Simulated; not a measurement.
**Ge3H8: molecular dynamics (part 1 of 2)**

System: Ge3H8.
Method: RKS BHLYP/def2-mTZVP.

It belongs to a series of runs on one base structure; here: dynamics from the start.

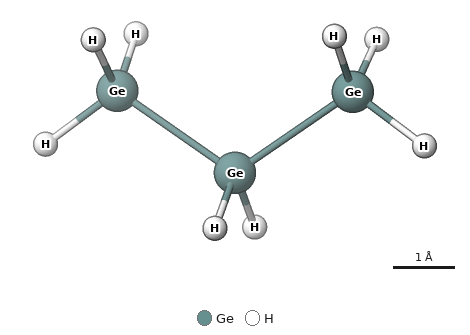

Fig. 1: The structure as given in the input (ball-and-stick view, seen at a tilt). Sticks mark near contacts. Bond lengths as drawn: Ge–Ge 2.43 Å and Ge–H 1.53 Å.

### Key numbers

```csv
quantity,value
outcome,finished
mean temperature over the second half,581 K
trajectory,"150 steps, 75 fs"
ensemble,nvt_nose_hoover
temperature in the input,1000.0 K
time step,0.5 fs
potential energy (last step),−169682.6094 eV
mean-field energy (last step),−169682.6094 eV
largest force (length of the vector) (last step),1.453 eV/Å
hardware,"4 threads of Arm Neoverse V1, 24 GiB of memory available, shared host"
wall time,8 min (CPU time 29 min)
peak memory,0.42 GiB
```

### Remarks

So short a trajectory is not equilibrated. The temperature stays far from the 1000 K of the thermostat over the second half: the run isn't equilibrated.

### Input file
```yaml
crystal:
  periodic: [false, false, false]
  atoms:
    - { symbol: Ge, position_ang: [0.147289, 0.128455, 0.028104] }
    - { symbol: Ge, position_ang: [-0.065205, -0.099579, 2.439125] }
    - { symbol: H, position_ang: [-1.533063, -0.301849, 2.826098] }
    - { symbol: H, position_ang: [0.741761, -1.298849, 2.944456] }
    - { symbol: H, position_ang: [0.448246, 1.163069, 3.137157] }
    - { symbol: H, position_ang: [1.622945, 0.352581, -0.328053] }
    - { symbol: Ge, position_ang: [-1.177733, 1.964696, -0.856629] }
    - { symbol: H, position_ang: [-2.664939, 1.723807, -0.58217] }
    - { symbol: H, position_ang: [-0.771337, 3.282313, -0.190286] }
    - { symbol: H, position_ang: [-0.976413, 2.100704, -2.368514] }
    - { symbol: H, position_ang: [-0.29305, -1.179048, -0.643588] }
basis:
  gaussian: { orbitals: def2-mTZVP }
hamiltonian:
  xc: { name: BHLYP }
md:
  timestep: 0.5
  n_steps: 150
  ensemble: nvt_nose_hoover
  temperature: 1000.0
  initial_velocities: maxwell_boltzmann
  seed: 699465
  nose_hoover: { tau: 100.0, chain_length: 5 }
```

Run as:
```bash
dft run input.yaml --threads 4 --pin off --max-ram 5120MiB --backend cpu --events-out ev --progress --plain --runs-dir out
```

### What the program printed
```
Engine: dft, aarch64-unknown-linux-gnu
Functional definition: BHLYP
  parameter a = 0.5
  exchange = (1 - a)*b88_x + a*exact_x
  correlation = lyp_c
1367 factors; integrals over basis functions are off by at most 6.0e-4 eV
mean field evaluation 1: about -169682.6871 eV, gradient 1.8e1 eV
mean field evaluation 2: about -169682.9310 eV, gradient 1.5e1 eV
mean field evaluation 4: about -169683.0634 eV, gradient 2.9e-1 eV
mean field evaluation 8: about -169683.0571 eV, gradient 1.8e-2 eV
mean field -169683.05710451 eV, -6235.7373332838 hartree, gradient 7.8e-5 eV, S^2 0.000000; 0 other end points of the search recorded, 0 dependent functions left out
the calculation of the forces begins
reference -169683.05732370 eV, -6235.7373413387 hartree; 52, 52 occupied and 80, 80 virtual orbitals, 1367 factors
md step     0: t =     0.00 fs  T =  1000.0 K  F+E_penalty+E_count = -169683.05710451 eV  E_kin = 1.163340 eV  conserved = -169681.89376452 eV  (22 SCF iters)
these checks for a lower state are left out or cut short: starts, cluster_reference, orbital_swaps, neighbouring_geometries, increment
1367 factors; integrals over basis functions are off by at most 6.0e-4 eV
mean field evaluation 16: about -169683.0433 eV, gradient 1.6e-2 eV
mean field -169683.04332251 eV, -6235.7368268046 hartree, gradient 1.3e-5 eV, S^2 0.000000; 0 other end points of the search recorded, 0 dependent functions left out
the calculation of the forces begins
reference -169683.04354101 eV, -6235.7368348342 hartree; 52, 52 occupied and 80, 80 virtual orbitals, 1367 factors
md step     1: t =     0.50 fs  T =   988.2 K  F+E_penalty+E_count = -169683.04332251 eV  E_kin = 1.149594 eV  conserved = -169681.89372881 eV  (23 SCF iters)
[... from here on the SCF iterations and repeated set-up lines of each step are left out, up to the last step ...]
md step     2: t =     1.00 fs  T =   954.1 K  F+E_penalty+E_count = -169683.00335986 eV  E_kin = 1.109927 eV  conserved = -169681.89343353 eV  (23 SCF iters)
md step     3: t =     1.50 fs  T =   901.9 K  F+E_penalty+E_count = -169682.94216425 eV  E_kin = 1.049263 eV  conserved = -169681.89290534 eV  (23 SCF iters)
md step     4: t =     2.00 fs  T =   839.0 K  F+E_penalty+E_count = -169682.86822710 eV  E_kin = 0.976000 eV  conserved = -169681.89223959 eV  (23 SCF iters)
md step     5: t =     2.50 fs  T =   774.1 K  F+E_penalty+E_count = -169682.79207295 eV  E_kin = 0.900513 eV  conserved = -169681.89158820 eV  (23 SCF iters)
md step     6: t =     3.00 fs  T =   715.9 K  F+E_penalty+E_count = -169682.72392229 eV  E_kin = 0.832857 eV  conserved = -169681.89111649 eV  (23 SCF iters)
md step     7: t =     3.50 fs  T =   670.8 K  F+E_penalty+E_count = -169682.67118239 eV  E_kin = 0.780325 eV  conserved = -169681.89094191 eV  (23 SCF iters)
md step     8: t =     4.00 fs  T =   641.0 K  F+E_penalty+E_count = -169682.63666648 eV  E_kin = 0.745709 eV  conserved = -169681.89108657 eV  (23 SCF iters)
md step     9: t =     4.50 fs  T =   624.9 K  F+E_penalty+E_count = -169682.61824008 eV  E_kin = 0.726954 eV  conserved = -169681.89147100 eV  (23 SCF iters)
md step    10: t =     5.00 fs  T =   617.4 K  F+E_penalty+E_count = -169682.60998823 eV  E_kin = 0.718288 eV  conserved = -169681.89195378 eV  (23 SCF iters)
md step    11: t =     5.50 fs  T =   612.3 K  F+E_penalty+E_count = -169682.60433603 eV  E_kin = 0.712280 eV  conserved = -169681.89239056 eV  (23 SCF iters)
md step    12: t =     6.00 fs  T =   603.4 K  F+E_penalty+E_count = -169682.59425210 eV  E_kin = 0.701999 eV  conserved = -169681.89268199 eV  (23 SCF iters)
md step    13: t =     6.50 fs  T =   586.7 K  F+E_penalty+E_count = -169682.57482280 eV  E_kin = 0.682568 eV  conserved = -169681.89278976 eV  (23 SCF iters)
md step    14: t =     7.00 fs  T =   560.3 K  F+E_penalty+E_count = -169682.54392191 eV  E_kin = 0.651846 eV  conserved = -169681.89272652 eV  (23 SCF iters)
md step    15: t =     7.50 fs  T =   524.6 K  F+E_penalty+E_count = -169682.50209571 eV  E_kin = 0.610336 eV  conserved = -169681.89253422 eV  (23 SCF iters)
md step    16: t =     8.00 fs  T =   481.9 K  F+E_penalty+E_count = -169682.45197821 eV  E_kin = 0.560619 eV  conserved = -169681.89226243 eV  (23 SCF iters)
md step    17: t =     8.50 fs  T =   435.5 K  F+E_penalty+E_count = -169682.39755284 eV  E_kin = 0.506632 eV  conserved = -169681.89195519 eV  (23 SCF iters)
md step    18: t =     9.00 fs  T =   389.4 K  F+E_penalty+E_count = -169682.34346687 eV  E_kin = 0.452986 eV  conserved = -169681.89164671 eV  (23 SCF iters)
md step    19: t =     9.50 fs  T =   347.6 K  F+E_penalty+E_count = -169682.29447978 eV  E_kin = 0.404414 eV  conserved = -169681.89136163 eV  (24 SCF iters)
md step    20: t =    10.00 fs  T =   314.1 K  F+E_penalty+E_count = -169682.25504361 eV  E_kin = 0.365350 eV  conserved = -169681.89111932 eV  (23 SCF iters)
md step    21: t =    10.50 fs  T =   291.9 K  F+E_penalty+E_count = -169682.22896758 eV  E_kin = 0.339587 eV  conserved = -169681.89093706 eV  (23 SCF iters)
md step    22: t =    11.00 fs  T =   283.7 K  F+E_penalty+E_count = -169682.21912150 eV  E_kin = 0.329983 eV  conserved = -169681.89083173 eV  (23 SCF iters)
md step    23: t =    11.50 fs  T =   290.7 K  F+E_penalty+E_count = -169682.22715363 eV  E_kin = 0.338176 eV  conserved = -169681.89081933 eV  (23 SCF iters)
md step    24: t =    12.00 fs  T =   313.2 K  F+E_penalty+E_count = -169682.25323268 eV  E_kin = 0.364329 eV  conserved = -169681.89091285 eV  (23 SCF iters)
md step    25: t =    12.50 fs  T =   349.8 K  F+E_penalty+E_count = -169682.29585349 eV  E_kin = 0.406944 eV  conserved = -169681.89111719 eV  (23 SCF iters)
md step    26: t =    13.00 fs  T =   397.8 K  F+E_penalty+E_count = -169682.35177334 eV  E_kin = 0.462794 eV  conserved = -169681.89142494 eV  (23 SCF iters)
md step    27: t =    13.50 fs  T =   453.1 K  F+E_penalty+E_count = -169682.41614708 eV  E_kin = 0.527066 eV  conserved = -169681.89181299 eV  (23 SCF iters)
md step    28: t =    14.00 fs  T =   510.4 K  F+E_penalty+E_count = -169682.48291484 eV  E_kin = 0.593745 eV  conserved = -169681.89223999 eV  (23 SCF iters)
md step    29: t =    14.50 fs  T =   564.1 K  F+E_penalty+E_count = -169682.54546521 eV  E_kin = 0.656280 eV  conserved = -169681.89264881 eV  (23 SCF iters)
md step    30: t =    15.00 fs  T =   609.0 K  F+E_penalty+E_count = -169682.59753901 eV  E_kin = 0.708476 eV  conserved = -169681.89297195 eV  (23 SCF iters)
md step    31: t =    15.50 fs  T =   640.9 K  F+E_penalty+E_count = -169682.63427833 eV  E_kin = 0.745533 eV  conserved = -169681.89314239 eV  (23 SCF iters)
md step    32: t =    16.00 fs  T =   657.6 K  F+E_penalty+E_count = -169682.65324647 eV  E_kin = 0.765056 eV  conserved = -169681.89310974 eV  (23 SCF iters)
md step    33: t =    16.50 fs  T =   660.0 K  F+E_penalty+E_count = -169682.65516755 eV  E_kin = 0.767769 eV  conserved = -169681.89286036 eV  (23 SCF iters)
md step    34: t =    17.00 fs  T =   651.3 K  F+E_penalty+E_count = -169682.64408764 eV  E_kin = 0.757669 eV  conserved = -169681.89243461 eV  (23 SCF iters)
md step    35: t =    17.50 fs  T =   637.3 K  F+E_penalty+E_count = -169682.62671040 eV  E_kin = 0.741352 eV  conserved = -169681.89193111 eV  (23 SCF iters)
md step    36: t =    18.00 fs  T =   624.5 K  F+E_penalty+E_count = -169682.61086526 eV  E_kin = 0.726511 eV  conserved = -169681.89148751 eV  (23 SCF iters)
md step    37: t =    18.50 fs  T =   618.8 K  F+E_penalty+E_count = -169682.60341355 eV  E_kin = 0.719875 eV  conserved = -169681.89123705 eV  (23 SCF iters)
md step    38: t =    19.00 fs  T =   623.4 K  F+E_penalty+E_count = -169682.60824359 eV  E_kin = 0.725265 eV  conserved = -169681.89125691 eV  (23 SCF iters)
md step    39: t =    19.50 fs  T =   638.2 K  F+E_penalty+E_count = -169682.62511162 eV  E_kin = 0.742457 eV  conserved = -169681.89153572 eV  (23 SCF iters)
md step    40: t =    20.00 fs  T =   659.6 K  F+E_penalty+E_count = -169682.64979869 eV  E_kin = 0.767333 eV  conserved = -169681.89198054 eV  (24 SCF iters)
md step    41: t =    20.50 fs  T =   681.8 K  F+E_penalty+E_count = -169682.67548679 eV  E_kin = 0.793213 eV  conserved = -169681.89245834 eV  (23 SCF iters)
md step    42: t =    21.00 fs  T =   698.7 K  F+E_penalty+E_count = -169682.69475299 eV  E_kin = 0.812792 eV  conserved = -169681.89284738 eV  (23 SCF iters)
md step    43: t =    21.50 fs  T =   704.8 K  F+E_penalty+E_count = -169682.70142833 eV  E_kin = 0.819970 eV  conserved = -169681.89307252 eV  (23 SCF iters)
md step    44: t =    22.00 fs  T =   697.2 K  F+E_penalty+E_count = -169682.69178857 eV  E_kin = 0.811029 eV  conserved = -169681.89311327 eV  (23 SCF iters)
md step    45: t =    22.50 fs  T =   674.8 K  F+E_penalty+E_count = -169682.66493267 eV  E_kin = 0.785031 eV  conserved = -169681.89299122 eV  (23 SCF iters)
md step    46: t =    23.00 fs  T =   639.2 K  F+E_penalty+E_count = -169682.62251547 eV  E_kin = 0.743574 eV  conserved = -169681.89274926 eV  (23 SCF iters)
md step    47: t =    23.50 fs  T =   593.3 K  F+E_penalty+E_count = -169682.56812923 eV  E_kin = 0.690191 eV  conserved = -169681.89243404 eV  (23 SCF iters)
md step    48: t =    24.00 fs  T =   541.2 K  F+E_penalty+E_count = -169682.50659565 eV  E_kin = 0.629652 eV  conserved = -169681.89208644 eV  (23 SCF iters)
md step    49: t =    24.50 fs  T =   487.7 K  F+E_penalty+E_count = -169682.44332426 eV  E_kin = 0.567329 eV  conserved = -169681.89173866 eV  (23 SCF iters)
md step    50: t =    25.00 fs  T =   437.3 K  F+E_penalty+E_count = -169682.38378877 eV  E_kin = 0.508671 eV  conserved = -169681.89141579 eV  (23 SCF iters)
md step    51: t =    25.50 fs  T =   394.4 K  F+E_penalty+E_count = -169682.33310312 eV  E_kin = 0.458774 eV  conserved = -169681.89113966 eV  (23 SCF iters)
md step    52: t =    26.00 fs  T =   362.8 K  F+E_penalty+E_count = -169682.29565021 eV  E_kin = 0.422011 eV  conserved = -169681.89093147 eV  (22 SCF iters)
md step    53: t =    26.50 fs  T =   345.3 K  F+E_penalty+E_count = -169682.27472731 eV  E_kin = 0.401670 eV  conserved = -169681.89081264 eV  (22 SCF iters)
md step    54: t =    27.00 fs  T =   343.5 K  F+E_penalty+E_count = -169682.27220162 eV  E_kin = 0.399619 eV  conserved = -169681.89080262 eV  (23 SCF iters)
md step    55: t =    27.50 fs  T =   357.6 K  F+E_penalty+E_count = -169682.28820798 eV  E_kin = 0.416000 eV  conserved = -169681.89091466 eV  (23 SCF iters)
md step    56: t =    28.00 fs  T =   386.0 K  F+E_penalty+E_count = -169682.32095290 eV  E_kin = 0.449039 eV  conserved = -169681.89115133 eV  (23 SCF iters)
md step    57: t =    28.50 fs  T =   425.5 K  F+E_penalty+E_count = -169682.36669868 eV  E_kin = 0.495031 eV  conserved = -169681.89149985 eV  (23 SCF iters)
md step    58: t =    29.00 fs  T =   471.5 K  F+E_penalty+E_count = -169682.41999411 eV  E_kin = 0.548569 eV  conserved = -169681.89192944 eV  (23 SCF iters)
md step    59: t =    29.50 fs  T =   518.4 K  F+E_penalty+E_count = -169682.47418877 eV  E_kin = 0.603061 eV  conserved = -169681.89239118 eV  (23 SCF iters)
md step    60: t =    30.00 fs  T =   560.0 K  F+E_penalty+E_count = -169682.52222857 eV  E_kin = 0.651515 eV  conserved = -169681.89282049 eV  (23 SCF iters)
md step    61: t =    30.50 fs  T =   591.0 K  F+E_penalty+E_count = -169682.55768708 eV  E_kin = 0.687567 eV  conserved = -169681.89314249 eV  (24 SCF iters)
md step    62: t =    31.00 fs  T =   607.4 K  F+E_penalty+E_count = -169682.57593675 eV  E_kin = 0.706645 eV  conserved = -169681.89328299 eV  (23 SCF iters)
md step    63: t =    31.50 fs  T =   607.8 K  F+E_penalty+E_count = -169682.57528636 eV  E_kin = 0.707091 eV  conserved = -169681.89318391 eV  (23 SCF iters)
md step    64: t =    32.00 fs  T =   594.0 K  F+E_penalty+E_count = -169682.55782289 eV  E_kin = 0.690985 eV  conserved = -169681.89282784 eV  (23 SCF iters)
md step    65: t =    32.50 fs  T =   571.0 K  F+E_penalty+E_count = -169682.52960081 eV  E_kin = 0.664316 eV  conserved = -169681.89226080 eV  (23 SCF iters)
md step    66: t =    33.00 fs  T =   546.9 K  F+E_penalty+E_count = -169682.49984353 eV  E_kin = 0.636178 eV  conserved = -169681.89160283 eV  (23 SCF iters)
md step    67: t =    33.50 fs  T =   530.3 K  F+E_penalty+E_count = -169682.47903492 eV  E_kin = 0.616886 eV  conserved = -169681.89102864 eV  (23 SCF iters)
md step    68: t =    34.00 fs  T =   528.9 K  F+E_penalty+E_count = -169682.47622359 eV  E_kin = 0.615332 eV  conserved = -169681.89071325 eV  (23 SCF iters)
md step    69: t =    34.50 fs  T =   547.0 K  F+E_penalty+E_count = -169682.49636129 eV  E_kin = 0.636393 eV  conserved = -169681.89076268 eV  (23 SCF iters)
md step    70: t =    35.00 fs  T =   584.0 K  F+E_penalty+E_count = -169682.53870411 eV  E_kin = 0.679372 eV  conserved = -169681.89116584 eV  (23 SCF iters)
md step    71: t =    35.50 fs  T =   634.5 K  F+E_penalty+E_count = -169682.59697243 eV  E_kin = 0.738142 eV  conserved = -169681.89180003 eV  (23 SCF iters)
md step    72: t =    36.00 fs  T =   690.2 K  F+E_penalty+E_count = -169682.66119304 eV  E_kin = 0.802928 eV  conserved = -169681.89248593 eV  (23 SCF iters)
md step    73: t =    36.50 fs  T =   741.8 K  F+E_penalty+E_count = -169682.72041932 eV  E_kin = 0.862948 eV  conserved = -169681.89305859 eV  (23 SCF iters)
md step    74: t =    37.00 fs  T =   781.3 K  F+E_penalty+E_count = -169682.76528204 eV  E_kin = 0.908921 eV  conserved = -169681.89341646 eV  (23 SCF iters)
md step    75: t =    37.50 fs  T =   803.5 K  F+E_penalty+E_count = -169682.78962662 eV  E_kin = 0.934689 eV  conserved = -169681.89353175 eV  (23 SCF iters)
md step    76: t =    38.00 fs  T =   806.1 K  F+E_penalty+E_count = -169682.79103982 eV  E_kin = 0.937776 eV  conserved = -169681.89343312 eV  (23 SCF iters)
md step    77: t =    38.50 fs  T =   790.0 K  F+E_penalty+E_count = -169682.77050119 eV  E_kin = 0.919067 eV  conserved = -169681.89317689 eV  (23 SCF iters)
md step    78: t =    39.00 fs  T =   758.2 K  F+E_penalty+E_count = -169682.73157112 eV  E_kin = 0.882028 eV  conserved = -169681.89282384 eV  (23 SCF iters)
md step    79: t =    39.50 fs  T =   715.0 K  F+E_penalty+E_count = -169682.67947138 eV  E_kin = 0.831803 eV  conserved = -169681.89242556 eV  (23 SCF iters)
md step    80: t =    40.00 fs  T =   665.7 K  F+E_penalty+E_count = -169682.62026761 eV  E_kin = 0.774400 eV  conserved = -169681.89202175 eV  (23 SCF iters)
md step    81: t =    40.50 fs  T =   615.5 K  F+E_penalty+E_count = -169682.56021510 eV  E_kin = 0.716037 eV  conserved = -169681.89164308 eV  (23 SCF iters)
md step    82: t =    41.00 fs  T =   569.6 K  F+E_penalty+E_count = -169682.50523869 eV  E_kin = 0.662616 eV  conserved = -169681.89131543 eV  (24 SCF iters)
md step    83: t =    41.50 fs  T =   532.3 K  F+E_penalty+E_count = -169682.46048778 eV  E_kin = 0.619273 eV  conserved = -169681.89106363 eV  (23 SCF iters)
md step    84: t =    42.00 fs  T =   507.1 K  F+E_penalty+E_count = -169682.42991836 eV  E_kin = 0.589963 eV  conserved = -169681.89091162 eV  (23 SCF iters)
md step    85: t =    42.50 fs  T =   496.0 K  F+E_penalty+E_count = -169682.41589748 eV  E_kin = 0.577057 eV  conserved = -169681.89088116 eV  (23 SCF iters)
md step    86: t =    43.00 fs  T =   499.4 K  F+E_penalty+E_count = -169682.41886448 eV  E_kin = 0.581012 eV  conserved = -169681.89098573 eV  (23 SCF iters)
md step    87: t =    43.50 fs  T =   515.9 K  F+E_penalty+E_count = -169682.43712569 eV  E_kin = 0.600164 eV  conserved = -169681.89122615 eV  (23 SCF iters)
md step    88: t =    44.00 fs  T =   542.2 K  F+E_penalty+E_count = -169682.46686124 eV  E_kin = 0.630736 eV  conserved = -169681.89158546 eV  (23 SCF iters)
md step    89: t =    44.50 fs  T =   573.5 K  F+E_penalty+E_count = -169682.50241548 eV  E_kin = 0.667126 eV  conserved = -169681.89202683 eV  (23 SCF iters)
md step    90: t =    45.00 fs  T =   603.9 K  F+E_penalty+E_count = -169682.53690636 eV  E_kin = 0.702515 eV  conserved = -169681.89249264 eV  (23 SCF iters)
md step    91: t =    45.50 fs  T =   627.3 K  F+E_penalty+E_count = -169682.56315338 eV  E_kin = 0.729790 eV  conserved = -169681.89290826 eV  (23 SCF iters)
md step    92: t =    46.00 fs  T =   638.4 K  F+E_penalty+E_count = -169682.57486657 eV  E_kin = 0.742723 eV  conserved = -169681.89318855 eV  (23 SCF iters)
md step    93: t =    46.50 fs  T =   633.8 K  F+E_penalty+E_count = -169682.56797284 eV  E_kin = 0.737289 eV  conserved = -169681.89325234 eV  (23 SCF iters)
md step    94: t =    47.00 fs  T =   612.8 K  F+E_penalty+E_count = -169682.54184564 eV  E_kin = 0.712877 eV  conserved = -169681.89304564 eV  (23 SCF iters)
md step    95: t =    47.50 fs  T =   578.5 K  F+E_penalty+E_count = -169682.50008004 eV  E_kin = 0.673044 eV  conserved = -169681.89257020 eV  (23 SCF iters)
md step    96: t =    48.00 fs  T =   537.6 K  F+E_penalty+E_count = -169682.45038573 eV  E_kin = 0.625395 eV  conserved = -169681.89190645 eV  (23 SCF iters)
md step    97: t =    48.50 fs  T =   498.8 K  F+E_penalty+E_count = -169682.40327890 eV  E_kin = 0.580281 eV  conserved = -169681.89121204 eV  (23 SCF iters)
md step    98: t =    49.00 fs  T =   471.4 K  F+E_penalty+E_count = -169682.36963164 eV  E_kin = 0.548395 eV  conserved = -169681.89068172 eV  (23 SCF iters)
md step    99: t =    49.50 fs  T =   462.4 K  F+E_penalty+E_count = -169682.35770011 eV  E_kin = 0.537871 eV  conserved = -169681.89047653 eV  (23 SCF iters)
md step   100: t =    50.00 fs  T =   474.4 K  F+E_penalty+E_count = -169682.37068498 eV  E_kin = 0.551898 eV  conserved = -169681.89065626 eV  (23 SCF iters)
md step   101: t =    50.50 fs  T =   505.3 K  F+E_penalty+E_count = -169682.40581450 eV  E_kin = 0.587823 eV  conserved = -169681.89115543 eV  (23 SCF iters)
md step   102: t =    51.00 fs  T =   548.5 K  F+E_penalty+E_count = -169682.45530844 eV  E_kin = 0.638066 eV  conserved = -169681.89181644 eV  (23 SCF iters)
md step   103: t =    51.50 fs  T =   595.2 K  F+E_penalty+E_count = -169682.50874118 eV  E_kin = 0.692405 eV  conserved = -169681.89245877 eV  (24 SCF iters)
md step   104: t =    52.00 fs  T =   636.7 K  F+E_penalty+E_count = -169682.55579377 eV  E_kin = 0.740658 eV  conserved = -169681.89294272 eV  (23 SCF iters)
md step   105: t =    52.50 fs  T =   666.0 K  F+E_penalty+E_count = -169682.58843880 eV  E_kin = 0.774842 eV  conserved = -169681.89320085 eV  (23 SCF iters)
md step   106: t =    53.00 fs  T =   679.3 K  F+E_penalty+E_count = -169682.60206694 eV  E_kin = 0.790311 eV  conserved = -169681.89323307 eV  (23 SCF iters)
md step   107: t =    53.50 fs  T =   675.5 K  F+E_penalty+E_count = -169682.59558820 eV  E_kin = 0.785884 eV  conserved = -169681.89308241 eV  (23 SCF iters)
md step   108: t =    54.00 fs  T =   656.1 K  F+E_penalty+E_count = -169682.57084780 eV  E_kin = 0.763303 eV  conserved = -169681.89280796 eV  (23 SCF iters)
md step   109: t =    54.50 fs  T =   624.4 K  F+E_penalty+E_count = -169682.53175345 eV  E_kin = 0.726377 eV  conserved = -169681.89246649 eV  (23 SCF iters)
md step   110: t =    55.00 fs  T =   584.6 K  F+E_penalty+E_count = -169682.48340210 eV  E_kin = 0.680130 eV  conserved = -169681.89210358 eV  (23 SCF iters)
```
